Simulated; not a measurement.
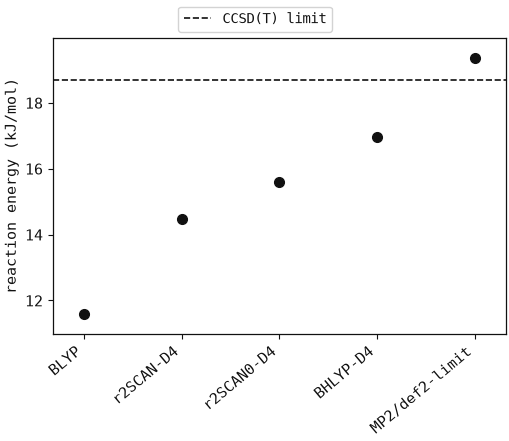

Electronic reaction energy of C₂H₈GeSe ([CH3][GeH2][Se]C) + CdHSF ([F][Cd][SH]) → CH₃CdFS (C[S][Cd][F]) + CH₆GeSe ([CH3][GeH2][SeH]) (SMILES in brackets) at several levels (functionals in def2-TZVPP unless a basis is named), isolated molecules at PBE0-D4 triple-zeta geometries, minima by their frequencies, no zero-point or thermal terms. The line is frozen-core CCSD(T) at the basis limit (MP2 extrapolated from triple and quadruple zeta, plus CCSD(T) less MP2 in a smaller set). No dispersion term is added to BLYP. Core potentials past Kr.

**Which level comes closest to the line (CCSD(T) limit), and which misses most?**

Closest MP2/def2-limit (19.4 kJ/mol), against 18.7 kJ/mol; farthest BLYP (11.6 kJ/mol).

**What do zero-point energy and temperature add?**

Zero-point change 0.5 kJ/mol; at 298.15 K and 1 bar the CCSD(T) limit plus thermal terms gives an enthalpy of reaction of 18.6 and a free energy of 18.0 kJ/mol (harmonic PBE0-D4 modes, ideal gas).

Note: no scalar relativity up to krypton; outer-core shells are correlated without core-valence functions, which makes the correlated values less sure; one conformer of each flexible molecule.
